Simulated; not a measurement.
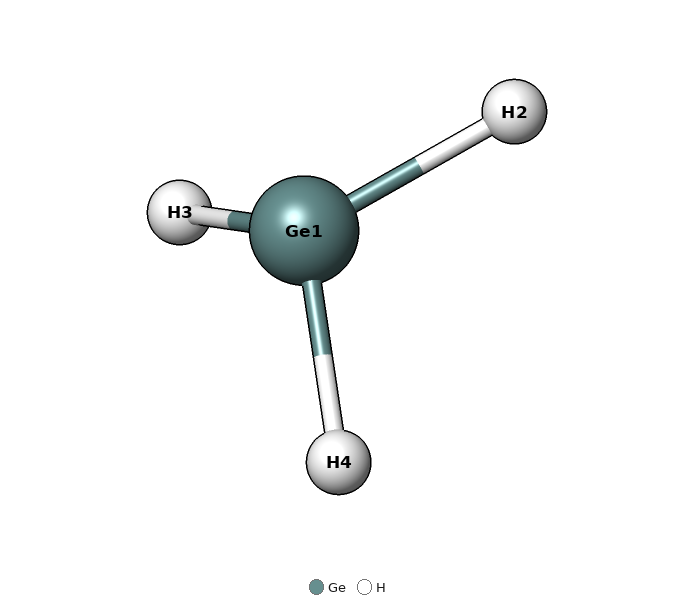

State: neutral, doublet. Harmonic vibrations computed with UKS PBE0-D4/def2-TZVP at a stationary point of the same level.

### Minimum or transition state?

A minimum: no imaginary frequency, and the lowest mode lies at 694 cm⁻¹.

### How many vibrational modes are there, and where do they lie?

6 modes: 694, 855, 855, 2111, 2152, 2152 cm⁻¹.

Time and hardware: the PBE0-D4/def2-TZVP vibrational analysis behind this needed 17 s of wall time on one NVIDIA H100 GPU, with 3 threads (processor not recorded). Shared GPU; development build.
